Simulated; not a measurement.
## Geometry relaxation of SnH5ClO4 (part 1 of 2)

The run: geometry relaxation of SnH5ClO4. Method and program: RHF/def2-SVP.

The input holds or restrains some coordinates. It belongs to a series of runs on one base structure; here: pulled along the bonds that form and break, towards end B. Figures and captions count atoms from 1; the log counts them from 0 in places.

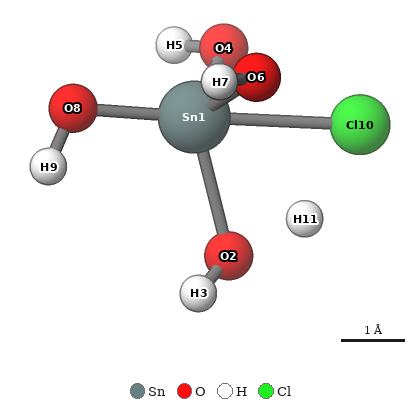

*The structure as given in the input (ball-and-stick view, seen at a tilt; atoms are numbered from 1 in the order of the input). Sticks mark near contacts.*

**Results in brief**

```csv
quantity,value
outcome,converged under the restraints of the input
total energy,−26528.7174 eV
mean-field energy,−26528.7174 eV
"largest force (length of the vector) at the end, held atoms and coordinates included",1.279 eV/Å
hardware,"2 threads of Intel Xeon (Sapphire Rapids), 32 GiB of memory available, shared host"
wall time,78 s (CPU time 2.2 min)
peak memory,0.34 GiB
```

**The input**
```yaml
crystal:
  periodic: [false, false, false]
  atoms:
    - { symbol: Sn, position_ang: [0.0, 0.0, 0.0] }
    - { symbol: O, position_ang: [0.0, 0.0, 2.31] }
    - { symbol: H, position_ang: [-0.9095, -0.2814, 2.6471] }
    - { symbol: O, position_ang: [1.8483, 0.0, -0.6527] }
    - { symbol: H, position_ang: [2.1646, -0.9521, -0.7693] }
    - { symbol: O, position_ang: [-0.9232, 1.5994, -0.6527] }
    - { symbol: H, position_ang: [-1.881, 1.3686, -0.8751] }
    - { symbol: O, position_ang: [-0.9232, -1.5994, -0.6527] }
    - { symbol: H, position_ang: [-1.3778, -2.065, 0.1197] }
    - { symbol: Cl, position_ang: [1.4213, 2.1433, 0.8545] }
    - { symbol: H, position_ang: [0.7379, 1.1128, 2.0705] }
basis:
  gaussian: { orbitals: def2-SVP }
hamiltonian:
  xc: hf
relax:
  f_tol: 0.15
  max_steps: 25
  restrain:
    - { distance: [0, 9], at: 2.41, k: 30.0 }
    - { distance: [10, 1], at: 1.01, k: 30.0 }
    - { distance: [0, 1], at: 3.16, k: 30.0 }
    - { distance: [10, 9], at: 2.57, k: 30.0 }
output:
  orbitals: {}
```

Command:
```bash
dft run input.yaml --threads 2 --pin off --max-ram 3072MiB --backend cpu --events-out ev --progress --plain --runs-dir out
```

**The program's output**
```
The last accepted step is kept in [file] (removed where the run ends without a failure and the disk answers)
Engine: dft, x86_64-unknown-linux-gnu
Functional definition: HF
  exchange = exact_x
  correlation = 0
1379 factors; integrals over basis functions are off by at most 3.0e-4 eV
mean field evaluation 1: about -26517.3760 eV, gradient 6.1e1 eV
mean field evaluation 2: about -26517.3852 eV, gradient 6.1e1 eV
mean field evaluation 4: about -26524.5437 eV, gradient 3.3e0 eV
mean field evaluation 8: about -26524.5865 eV, gradient 1.7e-1 eV
mean field -26524.58667316 eV, -974.7605812279 hartree, gradient 8.1e-6 eV, S^2 0.000000; 0 other end points of the search recorded, 0 dependent functions left out
the calculation of the forces begins
reference -26524.58667316 eV, -974.7605812279 hartree; 38, 38 occupied and 87, 87 virtual orbitals, 1379 factors
relax step   1: F+E_penalty+E_count = -26524.58667316 eV  Δ(F+E_penalty+E_count) = +0.000e0 eV  max|allowed force component| = 4.816e0 eV/Å  E_restraint = 24.46578390 eV  max|allowed force component, restraints' pulls added| = 2.307e1 eV/Å  Δτ_max = 0.0000 Å  (32 SCF iters, accepted)
  distance Sn 0 - Cl 9 = 2.7100 Å
  distance H 10 - O 1 = 1.3565 Å
  distance Sn 0 - O 1 = 2.3100 Å
  distance H 10 - Cl 9 = 1.7342 Å
these checks for a lower state are left out or cut short: starts, cluster_reference, orbital_swaps, neighbouring_geometries, increment
1379 factors; integrals over basis functions are off by at most 5.1e-4 eV
mean field evaluation 16: about -26524.6316 eV, gradient 5.7e-2 eV
mean field -26524.63156588 eV, -974.7622310050 hartree, gradient 7.7e-6 eV, S^2 0.000000; 0 other end points of the search recorded, 0 dependent functions left out
[... from here on the field's lines of each further geometry are left out, up to the last ...]
relax step   2: F+E_penalty+E_count = -26524.63156588 eV  Δ(F+E_penalty+E_count) = -4.489e-2 eV  max|allowed force component| = 3.489e0 eV/Å  E_restraint = 10.44393140 eV  max|allowed force component, restraints' pulls added| = 1.593e1 eV/Å  Δτ_max = 0.1962 Å  (35 SCF iters, accepted)
relax step   3: F+E_penalty+E_count = -26525.23923476 eV  Δ(F+E_penalty+E_count) = -6.077e-1 eV  max|allowed force component| = 2.385e0 eV/Å  E_restraint = 3.36073780 eV  max|allowed force component, restraints' pulls added| = 8.704e0 eV/Å  Δτ_max = 0.1948 Å  (35 SCF iters, accepted)
relax step   4: F+E_penalty+E_count = -26526.21320429 eV  Δ(F+E_penalty+E_count) = -9.740e-1 eV  max|allowed force component| = 2.343e0 eV/Å  E_restraint = 0.28016154 eV  max|allowed force component, restraints' pulls added| = 4.438e0 eV/Å  Δτ_max = 0.1941 Å  (36 SCF iters, accepted)
relax step   5: F+E_penalty+E_count = -26527.20550586 eV  Δ(F+E_penalty+E_count) = -9.923e-1 eV  max|allowed force component| = 1.212e0 eV/Å  E_restraint = 0.02053785 eV  max|allowed force component, restraints' pulls added| = 8.179e-1 eV/Å  Δτ_max = 0.1947 Å  (35 SCF iters, accepted)
relax step   6: F+E_penalty+E_count = -26527.49426834 eV  Δ(F+E_penalty+E_count) = -2.888e-1 eV  max|allowed force component| = 1.435e0 eV/Å  E_restraint = 0.01635320 eV  max|allowed force component, restraints' pulls added| = 8.008e-1 eV/Å  Δτ_max = 0.2000 Å  (28 SCF iters, accepted)
relax step   7: F+E_penalty+E_count = -26527.84517401 eV  Δ(F+E_penalty+E_count) = -3.509e-1 eV  max|allowed force component| = 2.036e0 eV/Å  E_restraint = 0.01181035 eV  max|allowed force component, restraints' pulls added| = 1.399e0 eV/Å  Δτ_max = 0.1907 Å  (33 SCF iters, accepted)
relax step   8: F+E_penalty+E_count = -26528.06889350 eV  Δ(F+E_penalty+E_count) = -2.237e-1 eV  max|allowed force component| = 1.711e0 eV/Å  E_restraint = 0.01662208 eV  max|allowed force component, restraints' pulls added| = 1.138e0 eV/Å  Δτ_max = 0.1974 Å  (28 SCF iters, accepted)
relax step   9: F+E_penalty+E_count = -26528.23585595 eV  Δ(F+E_penalty+E_count) = -1.670e-1 eV  max|allowed force component| = 1.417e0 eV/Å  E_restraint = 0.02199311 eV  max|allowed force component, restraints' pulls added| = 6.495e-1 eV/Å  Δτ_max = 0.1996 Å  (28 SCF iters, accepted)
relax step  10: F+E_penalty+E_count = -26528.34490135 eV  Δ(F+E_penalty+E_count) = -1.090e-1 eV  max|allowed force component| = 1.222e0 eV/Å  E_restraint = 0.02434870 eV  max|allowed force component, restraints' pulls added| = 7.730e-1 eV/Å  Δτ_max = 0.1988 Å  (28 SCF iters, accepted)
relax step  11: F+E_penalty+E_count = -26528.43918240 eV  Δ(F+E_penalty+E_count) = -9.428e-2 eV  max|allowed force component| = 1.009e0 eV/Å  E_restraint = 0.02689634 eV  max|allowed force component, restraints' pulls added| = 3.709e-1 eV/Å  Δτ_max = 0.1997 Å  (29 SCF iters, accepted)
relax step  12: F+E_penalty+E_count = -26528.49084676 eV  Δ(F+E_penalty+E_count) = -5.166e-2 eV  max|allowed force component| = 1.398e0 eV/Å  E_restraint = 0.02597931 eV  max|allowed force component, restraints' pulls added| = 1.115e0 eV/Å  Δτ_max = 0.1936 Å  (35 SCF iters, accepted)
relax step  13: F+E_penalty+E_count = -26528.55498675 eV  Δ(F+E_penalty+E_count) = -6.414e-2 eV  max|allowed force component| = 1.304e0 eV/Å  E_restraint = 0.03169600 eV  max|allowed force component, restraints' pulls added| = 8.607e-1 eV/Å  Δτ_max = 0.1942 Å  (35 SCF iters, accepted)
relax step  14: F+E_penalty+E_count = -26528.61734464 eV  Δ(F+E_penalty+E_count) = -6.236e-2 eV  max|allowed force component| = 1.076e0 eV/Å  E_restraint = 0.02999366 eV  max|allowed force component, restraints' pulls added| = 2.491e-1 eV/Å  Δτ_max = 0.2000 Å  (35 SCF iters, accepted)
relax step  15: F+E_penalty+E_count = -26528.66026181 eV  Δ(F+E_penalty+E_count) = -4.292e-2 eV  max|allowed force component| = 1.020e0 eV/Å  E_restraint = 0.03114202 eV  max|allowed force component, restraints' pulls added| = 2.419e-1 eV/Å  Δτ_max = 0.1999 Å  (35 SCF iters, accepted)
relax step  16: F+E_penalty+E_count = -26528.68810071 eV  Δ(F+E_penalty+E_count) = -2.784e-2 eV  max|allowed force component| = 8.901e-1 eV/Å  E_restraint = 0.03294894 eV  max|allowed force component, restraints' pulls added| = 2.268e-1 eV/Å  Δτ_max = 0.2000 Å  (35 SCF iters, accepted)
relax step  17: F+E_penalty+E_count = -26528.62752600 eV  Δ(F+E_penalty+E_count) = +6.057e-2 eV  max|allowed force component| = 1.834e0 eV/Å  E_restraint = 0.02631325 eV  max|allowed force component, restraints' pulls added| = 1.834e0 eV/Å  Δτ_max = 0.1965 Å  (35 SCF iters, rejected (line search))
relax step  18: F+E_penalty+E_count = -26528.70375827 eV  Δ(F+E_penalty+E_count) = -1.566e-2 eV  max|allowed force component| = 9.975e-1 eV/Å  E_restraint = 0.03160654 eV  max|allowed force component, restraints' pulls added| = 1.333e-1 eV/Å  Δτ_max = 0.0982 Å  (28 SCF iters, accepted)
relax step  19: F+E_penalty+E_count = -26528.70204539 eV  Δ(F+E_penalty+E_count) = +1.713e-3 eV  max|allowed force component| = 1.028e0 eV/Å  E_restraint = 0.03132776 eV  max|allowed force component, restraints' pulls added| = 8.675e-1 eV/Å  Δτ_max = 0.0975 Å  (29 SCF iters, rejected (line search))
relax step  20: F+E_penalty+E_count = -26528.70962817 eV  Δ(F+E_penalty+E_count) = -5.870e-3 eV  max|allowed force component| = 1.015e0 eV/Å  E_restraint = 0.03143326 eV  max|allowed force component, restraints' pulls added| = 5.888e-2 eV/Å  Δτ_max = 0.0467 Å  (29 SCF iters, accepted)
relax step  21: F+E_penalty+E_count = -26528.71201933 eV  Δ(F+E_penalty+E_count) = -2.391e-3 eV  max|allowed force component| = 1.028e0 eV/Å  E_restraint = 0.03093699 eV  max|allowed force component, restraints' pulls added| = 3.843e-1 eV/Å  Δτ_max = 0.0482 Å  (29 SCF iters, accepted)
the calculation of the forces begins
reference -26528.71736694 eV, -974.9123814247 hartree; 38, 38 occupied and 87, 87 virtual orbitals, 1379 factors
relax step  22: F+E_penalty+E_count = -26528.71736694 eV  Δ(F+E_penalty+E_count) = -5.348e-3 eV  max|allowed force component| = 1.014e0 eV/Å  E_restraint = 0.03068750 eV  max|allowed force component, restraints' pulls added| = 4.412e-2 eV/Å  Δτ_max = 0.0750 Å  (28 SCF iters, accepted)
```

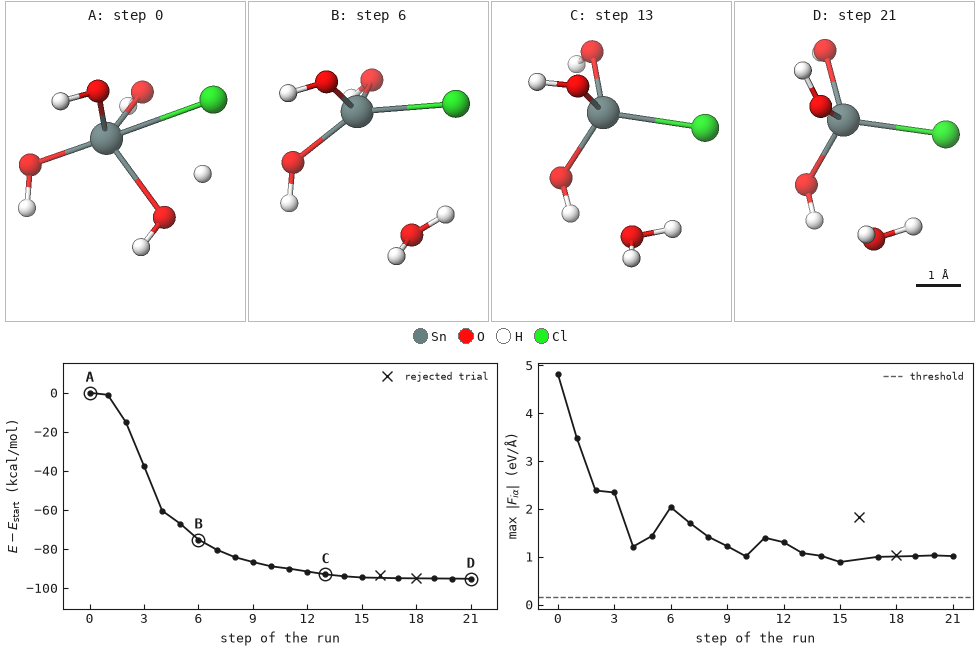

*Frames of the restrained relaxation (ball-and-stick view, seen at a tilt) above the curves, on which the letters mark them (the first geometry is step 0 here and step 1 in the log).*

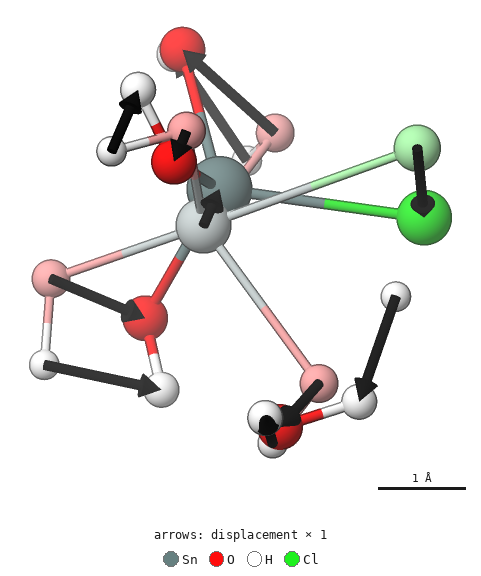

*Start (faint) and end (solid) with the displacements as black arrows, at true length (ball-and-stick view, seen at a tilt). The two geometries are laid on each other by the best rigid fit.*

The energy falls by 95.3 kcal/mol in 21 geometry steps. Largest force component: 4.8 eV/Å at the start, 1 eV/Å at the end. The line search rejected the trial steps at points 16, 18 (counted from 0) and went back. The atom that moves furthest after the best rigid fit is H5 (1.50 Å). By element the largest moves are H 1.50 Å, O 1.45 Å, Cl 1.23 Å, Sn 0.53 Å. Among the contacts that change: Sn1–O2 2.310 → 3.153 Å, O2–H11 1.357 → 0.971 Å, Sn1–Cl10 2.710 → 2.390 Å, O2–H3 1.010 → 0.947 Å. New bonds form: O2–H11 (1.36 → 0.97 Å). Bonds break: Sn1–O2 (2.31 → 3.15 Å). Among the angles that change: O8–Sn1–Cl10 176.5° → 109.5°, O4–Sn1–Cl10 67.1° → 109.5°, O6–Sn1–Cl10 72.9° → 107.0°. (Atoms are counted from 1 in the order of the input.)

```
  distance Sn 0 - Cl 9 = 2.3897 Å
  distance H 10 - O 1 = 0.9705 Å
  distance Sn 0 - O 1 = 3.1530 Å
  distance H 10 - Cl 9 = 2.5752 Å
1379 factors; integrals over basis functions are off by at most 8.0e-4 eV
mean field -26528.71736694 eV, -974.9123814247 hartree, gradient 1.6e-5 eV, S^2 0.000000; 1 other end points of the search recorded, 0 dependent functions left out
the calculation of the forces begins
reference -26528.71736694 eV, -974.9123814247 hartree; 38, 38 occupied and 87, 87 virtual orbitals, 1379 factors
Total energy: -26528.71736694 eV, -974.9123814247 hartree
Atom 0 at     0.411240     0.122810    -0.289835 Å, force     0.296385     0.272823     0.596008 eV/Å
Atom 1 at    -0.834233     0.035917     2.605492 Å, force     0.979095     0.739613     0.066870 eV/Å
Atom 2 at    -1.606604     0.583912     2.587479 Å, force     0.013139    -0.004283    -0.007546 eV/Å
Atom 3 at     1.262707     0.048166    -2.025237 Å, force     0.006523    -0.007184    -0.005015 eV/Å
Atom 4 at     1.895379    -0.635371    -2.192561 Å, force    -0.019781     0.016749     0.012481 eV/Å
Atom 5 at    -1.211082     1.153944    -0.513588 Å, force    -0.014490    -0.004576    -0.036399 eV/Å
Atom 6 at    -1.406710     1.446506    -1.393177 Å, force     0.016650     0.000812     0.044123 eV/Å
Atom 7 at     0.169234    -1.679357     0.353839 Å, force     0.003374     0.021422    -0.016781 eV/Å
Atom 8 at    -0.230295    -1.708828     1.214760 Å, force    -0.002622     0.000290     0.007715 eV/Å
Atom 9 at     1.803554     1.330911     1.230866 Å, force    -0.264234    -0.274667    -0.491799 eV/Å
Atom 10 at    -0.095790     0.627589     2.821262 Å, force    -1.014039    -0.760999    -0.169658 eV/Å
Dipole moment:    -0.198048     0.122882     0.012608 e Å
```

**Trajectory as extended XYZ (Å, eV, eV/Å), 20 of the 22 frames kept, from step=1 to step=22**
```
11
Properties=species:S:1:pos:R:3:forces:R:3 step=1 energy=-26524.58667
Sn    0.0000    0.0000    0.0000    1.6830   2.1302   0.5772
O     0.0000    0.0000    2.3100   -1.5879  -0.4325  -2.6175
H    -0.9095   -0.2814    2.6471    2.7465   1.5365  -0.4148
O     1.8483    0.0000   -0.6527    0.2405  -4.8164  -0.5014
H     2.1646   -0.9521   -0.7693   -0.6404   2.8467   0.0107
O    -0.9232    1.5994   -0.6527   -3.8582  -1.9810  -0.4874
H    -1.8810    1.3686   -0.8751    2.7709   0.9819   0.3801
O    -0.9232   -1.5994   -0.6527   -1.3349  -1.0742   3.3479
H    -1.3778   -2.0650    0.1197    1.2192   1.0251  -2.5940
Cl    1.4213    2.1433    0.8545   -0.7991  -0.5704   3.0251
H     0.7379    1.1128    2.0705   -0.4395   0.3540  -0.7260
11
Properties=species:S:1:pos:R:3:forces:R:3 step=2 energy=-26524.63157
Sn    0.0514    0.0733   -0.1404    0.8185   1.0292   1.3384
O     0.0191    0.0221    2.4587    1.3794   0.8872  -3.1288
H    -0.8994   -0.2683    2.6525    1.6396   1.9885   0.1649
O     1.8645   -0.0295   -0.6667    1.2242  -3.4887  -1.0506
H     2.1645   -0.9452   -0.7721    0.0035   1.1219  -0.2153
O    -0.9522    1.5995   -0.6623   -3.1280  -0.6634  -0.7489
H    -1.8727    1.3731   -0.8761    1.1102   0.6502   0.0113
O    -0.9256   -1.5967   -0.6318   -0.2362   0.3069   2.2328
H    -1.3712   -2.0596    0.1070    0.7556   0.6637  -1.4236
Cl    1.4322    2.1679    0.7375   -0.6595  -0.2097   1.8294
H     0.6468    0.9897    2.1931   -2.9073  -2.2858   0.9903
11
Properties=species:S:1:pos:R:3:forces:R:3 step=3 energy=-26525.23924
Sn    0.0977    0.1421   -0.2442    0.1232   0.1829   1.6213
O     0.0473    0.0315    2.5643    0.8565  -0.8518  -1.7371
H    -0.8842   -0.2389    2.6592    1.4272   2.1047   0.0614
O     1.8887   -0.0611   -0.6853    1.7068  -2.0173  -1.2534
H     2.1713   -0.9495   -0.7774    0.5780  -0.6633  -0.4038
O    -0.9852    1.6036   -0.6741   -2.1722   0.3681  -0.7422
H    -1.8758    1.3777   -0.8800   -0.5072   0.2456  -0.3428
O    -0.9187   -1.5796   -0.6109    0.5448   1.2696   1.2978
H    -1.3642   -2.0528    0.0976    0.4546   0.4518  -0.6112
Cl    1.4319    2.1780    0.6338   -0.6267  -0.0449   1.2362
H     0.5485    0.8752    2.3163   -2.3850  -1.0454   0.8739
11
Properties=species:S:1:pos:R:3:forces:R:3 step=4 energy=-26526.21320
Sn    0.1659    0.2464   -0.3411    0.1727  -0.0557   1.1005
O     0.0627   -0.0198    2.7063    0.1189  -2.3431  -0.4665
H    -0.8761   -0.1929    2.6892    0.6155   1.4130   0.0693
O     1.9656   -0.1460   -0.7650    0.4819  -0.5915  -0.8639
H     2.2152   -1.0377   -0.8082    0.4529  -1.2998  -0.3500
O    -1.0764    1.6293   -0.7213   -0.6427   0.1341  -0.4297
H    -1.9506    1.3752   -0.9110   -1.0999  -0.1812  -0.4457
O    -0.8693   -1.4881   -0.5707    0.6793   1.2996   0.6859
H    -1.3306   -2.0098    0.0854    0.4590   0.5724  -0.2768
Cl    1.3929    2.1699    0.5649   -0.4211  -0.0453   0.9354
H     0.4583    0.7995    2.4706   -0.8165   1.0974   0.0416
```
